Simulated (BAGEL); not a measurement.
**C2H6Ga (SMILES C[Ga]C): UHF/6-31G(d) (density fitting with cc-pvqz-jkfit, spherical functions)**

Aim: the vertical ionisation energy of C2H6Ga at UHF/6-31G* (density fitting with cc-pvqz-jkfit, spherical functions), from 2 runs. 

Program for the calculation: BAGEL 1.2.2.

5 further runs of the same task are left out: 5 that didn't finish.

## 1. The system as given

C2H6Ga has 9 atoms, charge 0, and is taken as a doublet. SMILES: `C[Ga]C`. The shape is that of a PBE0-D4/def2-TZVP optimisation.

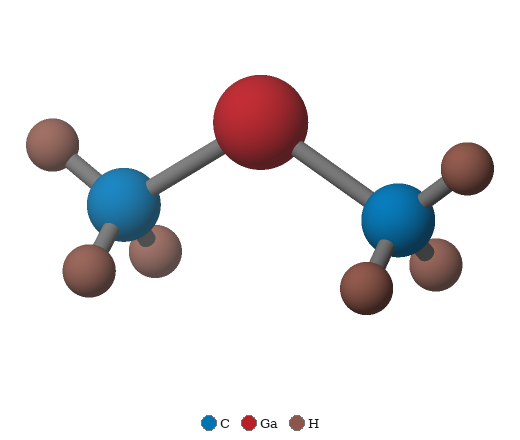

Viewed from a chosen angle; carbon blue, gallium red, hydrogen brown.

## 2. The energy at UHF/6-31G(d) (density fitting with cc-pvqz-jkfit, spherical functions)

Input file input.json:

```json
{ "bagel" : [

{
  "title" : "molecule",
  "basis" : "6-31gs.json",
  "df_basis" : "cc-pvqz-jkfit",
  "angstrom" : true,
  "geometry" : [
    { "atom" : "C", "xyz" : [      -1.246620,       1.163020,       0.175280 ] },
    { "atom" : "Ga", "xyz" : [       0.456630,       0.385560,       0.873010 ] },
    { "atom" : "C", "xyz" : [       1.273950,      -1.139610,      -0.126050 ] },
    { "atom" : "H", "xyz" : [      -2.014290,       0.382510,       0.177460 ] },
    { "atom" : "H", "xyz" : [      -1.092470,       1.479700,      -0.861100 ] },
    { "atom" : "H", "xyz" : [      -1.602690,       2.011340,       0.758180 ] },
    { "atom" : "H", "xyz" : [       2.201980,      -1.496820,       0.318200 ] },
    { "atom" : "H", "xyz" : [       1.469380,      -0.822030,      -1.155250 ] },
    { "atom" : "H", "xyz" : [       0.554120,      -1.963680,      -0.159730 ] }
  ]
},

{ "title" : "uhf", "nopen" : 1 },

{ "title" : "print", "file" : "orbitals.molden", "orbitals" : true }

]}
```

The basis set 6-31G* is read from a file made from the Basis Set Exchange's data (not shown).

Command:

```console
$ BAGEL_NUM_THREADS=1 BAGEL input.json > input.out
```

The log of the run:

```text
* using 1 threads per process

  ===============================================================
  ===============================================================

  *** Geometry ***

  { "atom" : "C", "xyz" : [     -2.355770,      2.197789,      0.331231 ] },
  { "atom" : "Ga", "xyz" : [      0.862906,      0.728603,      1.649750 ] },
  { "atom" : "C", "xyz" : [      2.407417,     -2.153551,     -0.238200 ] },
  { "atom" : "H", "xyz" : [     -3.806456,      0.722839,      0.335351 ] },
  { "atom" : "H", "xyz" : [     -2.064469,      2.796228,     -1.627243 ] },
  { "atom" : "H", "xyz" : [     -3.028645,      3.800882,      1.432753 ] },
  { "atom" : "H", "xyz" : [      4.161139,     -2.828580,      0.601311 ] },
  { "atom" : "H", "xyz" : [      2.776726,     -1.553412,     -2.183106 ] },
  { "atom" : "H", "xyz" : [      1.047135,     -3.710817,     -0.301846 ] },

  Number of auxiliary basis functions:      736

  Since a DF basis is specified, we compute 2- and 3-index integrals:
    o Being stored without compression. Storage requirement is 0.031 GB

  Number of basis functions:       72
  Number of electrons      :       49

    * METHOD: MOLECULE                             0.44

  *** Open-shell HF ***

  === Nuclear Repulsion ===
   167.4442300963

      * DIIS with orbital gradients will be used.

  === UHF iteration (6-31gs.json) ===
      0      -2002.02009324          0.03088504           0.17
      1      -2002.12972065          0.01488192           0.16
      2      -2002.15079664          0.00827643           0.17
      3      -2002.15726345          0.00137742           0.16
      4      -2002.15795130          0.00065355           0.16
      5      -2002.15815452          0.00016801           0.17
      6      -2002.15820797          0.00004456           0.16
      7      -2002.15821654          0.00001818           0.16
      8      -2002.15821902          0.00000705           0.19
      9      -2002.15821947          0.00000174           0.16
     10      -2002.15821950          0.00000070           0.16
     11      -2002.15821950          0.00000034           0.16
     12      -2002.15821950          0.00000015           0.16
     13      -2002.15821950          0.00000007           0.15
     14      -2002.15821950          0.00000003           0.15
     15      -2002.15821950          0.00000002           0.15
     16      -2002.15821950          0.00000001           0.15
     17      -2002.15821950          0.00000000           0.16
    * SCF iteration converged.

    * S^2 (UHF) is 0.7555

    * Permanent dipole moment:
           (    0.062632,     0.052831,     0.120376) a.u.

    * METHOD: UHF                                  3.07

    * METHOD: PRINT                                0.01

  ===============================================================
```

Run time: 3.9 s. Hardware: 1 thread of Intel Xeon 6975P-C (Granite Rapids), shared host; peak memory 0.14 GiB.

## 3. The singlet cation at the same level

Input file hf.json:

```json
{ "bagel" : [

{
  "title" : "molecule",
  "basis" : "6-31gs.json",
  "df_basis" : "cc-pvqz-jkfit",
  "angstrom" : true,
  "geometry" : [
    { "atom" : "C", "xyz" : [   -1.246620,    1.163020,    0.175280 ] },
    { "atom" : "Ga", "xyz" : [    0.456630,    0.385560,    0.873010 ] },
    { "atom" : "C", "xyz" : [    1.273950,   -1.139610,   -0.126050 ] },
    { "atom" : "H", "xyz" : [   -2.014290,    0.382510,    0.177460 ] },
    { "atom" : "H", "xyz" : [   -1.092470,    1.479700,   -0.861100 ] },
    { "atom" : "H", "xyz" : [   -1.602690,    2.011340,    0.758180 ] },
    { "atom" : "H", "xyz" : [    2.201980,   -1.496820,    0.318200 ] },
    { "atom" : "H", "xyz" : [    1.469380,   -0.822030,   -1.155250 ] },
    { "atom" : "H", "xyz" : [    0.554120,   -1.963680,   -0.159730 ] }
  ]
},
{ "title" : "hf", "charge" : 1 },
{ "title" : "print", "file" : "orbitals.molden", "orbitals" : true }

]}
```

The basis set 6-31G* is read from a file made from the Basis Set Exchange's data (not shown).

Command:

```console
$ BAGEL_NUM_THREADS=1 BAGEL hf.json > hf.out
```

The log of the run:

```text
* using 1 threads per process

  ===============================================================
  ===============================================================

  *** Geometry ***

  { "atom" : "C", "xyz" : [     -2.355770,      2.197789,      0.331231 ] },
  { "atom" : "Ga", "xyz" : [      0.862906,      0.728603,      1.649750 ] },
  { "atom" : "C", "xyz" : [      2.407417,     -2.153551,     -0.238200 ] },
  { "atom" : "H", "xyz" : [     -3.806456,      0.722839,      0.335351 ] },
  { "atom" : "H", "xyz" : [     -2.064469,      2.796228,     -1.627243 ] },
  { "atom" : "H", "xyz" : [     -3.028645,      3.800882,      1.432753 ] },
  { "atom" : "H", "xyz" : [      4.161139,     -2.828580,      0.601311 ] },
  { "atom" : "H", "xyz" : [      2.776726,     -1.553412,     -2.183106 ] },
  { "atom" : "H", "xyz" : [      1.047135,     -3.710817,     -0.301846 ] },

  Number of auxiliary basis functions:      736

  Since a DF basis is specified, we compute 2- and 3-index integrals:
    o Being stored without compression. Storage requirement is 0.031 GB

  Number of basis functions:       72
  Number of electrons      :       49

    * METHOD: MOLECULE                             0.43

  *** RHF ***

  === Nuclear Repulsion ===
   167.4442300963

      * DIIS with orbital gradients will be used.

  === RHF iteration (6-31gs.json) ===
      0      -2001.79868615          0.01507599           0.08
      1      -2001.89310730          0.00773374           0.08
      2      -2001.91250795          0.00175665           0.08
      3      -2001.91401401          0.00058905           0.08
      4      -2001.91415919          0.00012560           0.08
      5      -2001.91416941          0.00003066           0.08
      6      -2001.91417034          0.00000720           0.08
      7      -2001.91417039          0.00000145           0.07
      8      -2001.91417039          0.00000057           0.07
      9      -2001.91417039          0.00000019           0.07
     10      -2001.91417039          0.00000005           0.08
     11      -2001.91417039          0.00000002           0.07
     12      -2001.91417039          0.00000000           0.07
    * SCF iteration converged.

    * Permanent dipole moment:
           (   -0.286843,    -0.241622,    -0.553232) a.u.

    * METHOD: HF                                   1.17

    * METHOD: PRINT                                0.01

  ===============================================================
```

It took 1.9 s on 1 thread of Intel Xeon 6975P-C (Granite Rapids), shared host; peak memory 0.14 GiB.

## 4. Summary of results

Level: UHF/6-31G* (density fitting with cc-pvqz-jkfit, spherical functions).

```
                                          quantity           value
                      doublet C2H6Ga: total energy  -2002.15822 Eh
                     doublet C2H6Ga: dipole moment          0.37 D
                              doublet C2H6Ga: ⟨S²⟩           0.755
                      singlet cation: total energy  -2001.91417 Eh
                       singlet cation: HOMO energy       -16.05 eV
                       singlet cation: LUMO energy        -5.90 eV
                     singlet cation: HOMO–LUMO gap        10.15 eV
vertical ionisation energy (to the singlet cation)        6.641 eV
```

**Reading.** The vertical ionisation energy comes to 6.64 eV (641 kJ/mol). Only the singlet of the ionised species was computed; a triplet could lie lower.
